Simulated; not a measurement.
# Band structure of 1T-MnBr₂ monolayer by spin

1T-MnBr₂ monolayer; a = 3.760 Å in the plane. Computed with LDA+U (a plane-wave cutoff of 420 eV and 18 × 18 × 1 k-points). The cell of 3 atoms carries a moment of 5.00 μB. Zero is the Fermi level, the same for both spins.

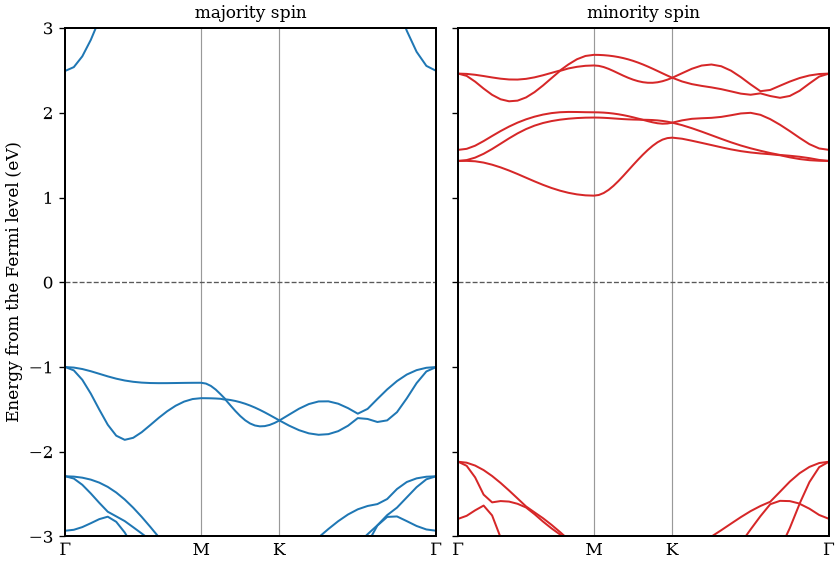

The majority spin has a gap of 3.49 eV at the Fermi level on these lines, from −1.00 to 2.49 eV. The minority spin has a gap of 3.14 eV at the Fermi level on these lines, from −2.12 to 1.02 eV. The bands are those of this one magnetic state; whether another order of the moments lies lower isn't tested here. Spin–orbit coupling isn't included.

Run time: 19 s on 4 threads of Intel Xeon Platinum 8559C (Emerald Rapids), shared host (SCF, bands and DOS, LDA+U, spin-polarised, MnBr2, 3 atoms, k-mesh 18×18×1, cutoff 420 eV).
